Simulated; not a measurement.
System: C₁₀H₂₂FeO₄.

The calculation's input:

```
crystal:
  periodic: [false, false, false]
  atoms:
    - {symbol: Fe, position_ang: [-0.025577, 0.044067, 0.036404]}
    - {symbol: O, position_ang: [0.695379, -0.804346, 1.436151]}
    - {symbol: C, position_ang: [2.030048, -0.473173, 1.749872]}
    - {symbol: C, position_ang: [2.962181, -1.455831, 1.034727]}
    - {symbol: C, position_ang: [2.219681, -0.532902, 3.264603]}
    - {symbol: C, position_ang: [2.271256, 0.958378, 1.250940]}
    - {symbol: O, position_ang: [1.677389, 1.021158, -0.053165]}
    - {symbol: C, position_ang: [1.712008, 2.300781, -0.669666]}
    - {symbol: H, position_ang: [2.671021, -2.483574, 1.299127]}
    - {symbol: H, position_ang: [2.858109, -1.340293, -0.055107]}
    - {symbol: H, position_ang: [4.017839, -1.301446, 1.313130]}
    - {symbol: H, position_ang: [2.054303, -1.564143, 3.612108]}
    - {symbol: H, position_ang: [1.479765, 0.115620, 3.759146]}
    - {symbol: H, position_ang: [3.232133, -0.219610, 3.568987]}
    - {symbol: H, position_ang: [3.343450, 1.220939, 1.174438]}
    - {symbol: H, position_ang: [1.762874, 1.687339, 1.912388]}
    - {symbol: H, position_ang: [1.151530, 2.201515, -1.607100]}
    - {symbol: H, position_ang: [2.759138, 2.594597, -0.856983]}
    - {symbol: H, position_ang: [1.222370, 3.055824, -0.027931]}
    - {symbol: O, position_ang: [-0.682987, 0.782999, -1.453786]}
    - {symbol: C, position_ang: [-1.911688, 0.269257, -1.918328]}
    - {symbol: C, position_ang: [-1.628285, -0.842311, -2.933226]}
    - {symbol: C, position_ang: [-2.723053, 1.400156, -2.548165]}
    - {symbol: C, position_ang: [-2.658423, -0.291333, -0.699894]}
    - {symbol: O, position_ang: [-1.679482, -1.017549, 0.056145]}
    - {symbol: C, position_ang: [-2.145387, -1.554119, 1.286483]}
    - {symbol: H, position_ang: [-0.969024, -0.448764, -3.721536]}
    - {symbol: H, position_ang: [-1.107796, -1.675283, -2.436066]}
    - {symbol: H, position_ang: [-2.552669, -1.222866, -3.398466]}
    - {symbol: H, position_ang: [-2.185061, 1.789424, -3.426003]}
    - {symbol: H, position_ang: [-2.837692, 2.223930, -1.826442]}
    - {symbol: H, position_ang: [-3.722337, 1.064177, -2.871290]}
    - {symbol: H, position_ang: [-3.487470, -0.972807, -0.969457]}
    - {symbol: H, position_ang: [-3.052844, 0.535131, -0.076404]}
    - {symbol: H, position_ang: [-1.269671, -1.997970, 1.775248]}
    - {symbol: H, position_ang: [-2.923074, -2.312153, 1.090309]}
    - {symbol: H, position_ang: [-2.557931, -0.754811, 1.928801]}
basis:
  gaussian: {orbitals: def2-TZVP, fitting: {mean_field: def2-universal-jkfit}, initial_orbitals: start.molden}
hamiltonian: {xc: pbe0, dispersion: d4}
scf: {omitted_lower_state_checks: [starts]}
output: {orbitals: {seedname: orbitals}}
```

Run with:

```sh
dft run in.yaml --threads 2 --pin off --events-out ev --progress --plain --max-ram 32768MiB --backend cuda --devices 0, --max-vram 18GiB
```

Geometry: r2SCAN-D4/def2-SVP.

Computed with RKS PBE0-D4/def2-TZVP.

What will maps of the electron density and electron localisation function show?

Answer. C–O (1.41 Å): ρ at the midpoint is about 2.1 e/Å³, with its minimum of 1.9 e/Å³ about 0.5 Å from C; the ELF peaks at about 0.85 between the atoms, as expected for a shared but strongly polarised pair.
Fe–O (1.79 Å): the density is about 0.95 e/Å³ at the midpoint; the ELF peaks at about 0.85 in the valence shell of O, 0.5 Å from its nucleus, and is about 0.20 at the midpoint.
Fe–O (1.97 Å): the density is about 0.52 e/Å³ at the midpoint; the ELF peaks at about 0.90 in the valence shell of O, 0.6 Å from its nucleus, and is about 0.10 at the midpoint.

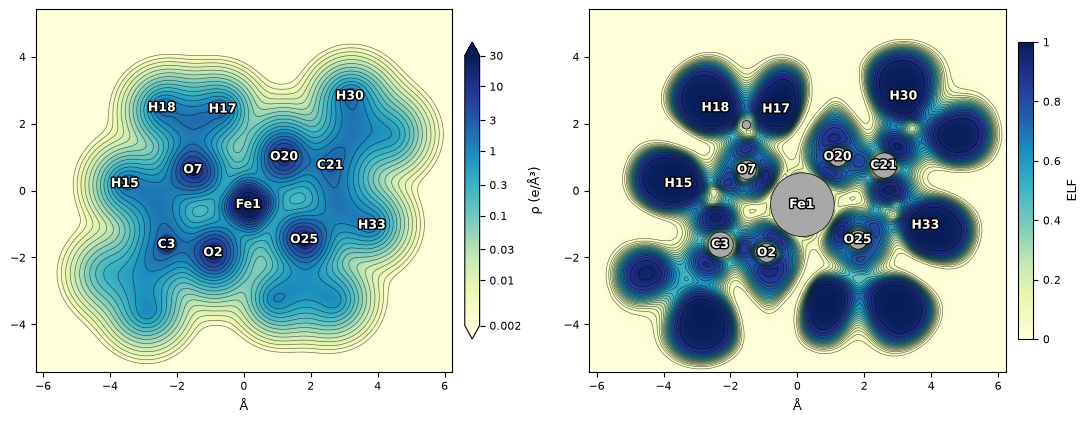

Computed electron density and electron localisation function on the plane of atoms O2, Fe1 and O25, in this order. Grey discs cover the atomic cores in the ELF map. 

Time and hardware: the PBE0-D4/def2-TZVP single point behind this (37 atoms in its input) took 9.5 s of wall time on one NVIDIA H100 GPU, with 2 threads of AMD EPYC 7R13. The host and GPU were shared, so the time is rough. The program was a development build.
